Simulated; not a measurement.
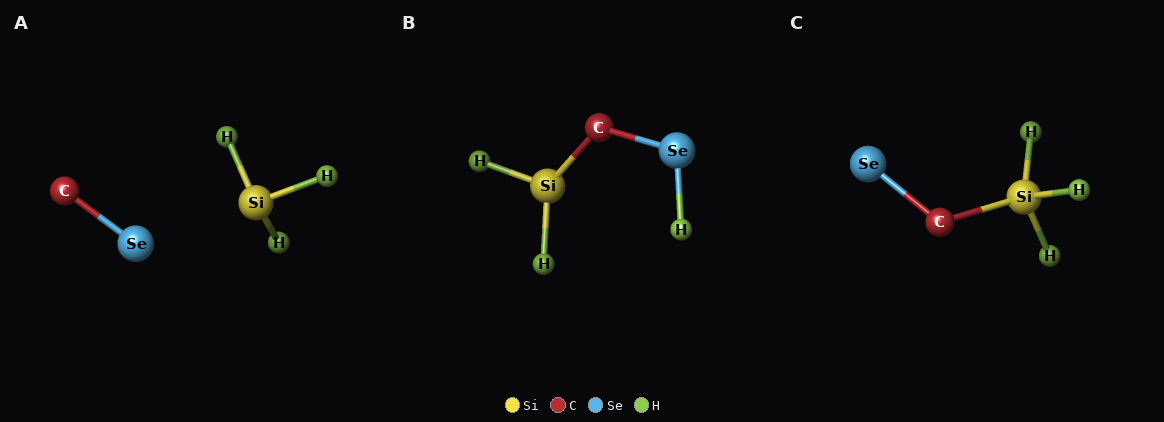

3 stationary structures of one formula. State: charge −1, singlet. Geometries: PBE0-D4/def2-TZVPD. Electronic energies: PBE-D4/def2-TZVPPD, without zero-point energy. No frequency run is at hand to confirm each as a minimum.

> Which is lowest in energy, and by how much?

C is lowest (Cs); B lies 48.7 kJ/mol above it (C1), A lies 127.7 kJ/mol above it (Cs).

Timing: 3 timed runs behind this (PBE-D4/def2-TZVPPD; inputs of 6 atoms) needed 2.6 to 3.2 s of wall time each, on 2 threads of Arm Neoverse V2. The hosts were shared with other jobs. The program was a development build.
